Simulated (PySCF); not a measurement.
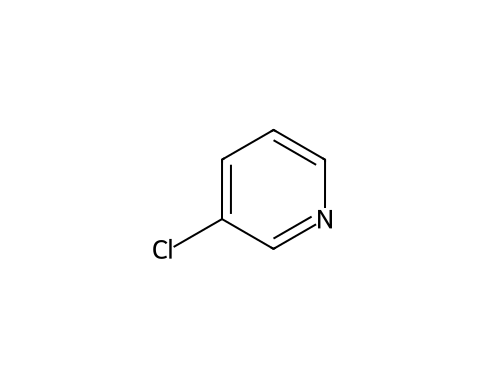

Simulated data, not a measurement (program: PySCF).

A structural formula.

Transcribe the drawing into SMILES.

Answer. Clc1cccnc1

What is the molecular formula?

Answer. C5H4ClN.

An optimisation with PBE0-D3(BJ)/def2-SVP gave a structure of which point group?

Answer. Cs.

The PBE0-D3(BJ)/def2-SVP geometry optimisation behind this (11 atoms in its input) took 28 s of wall time on one thread (processor not recorded).
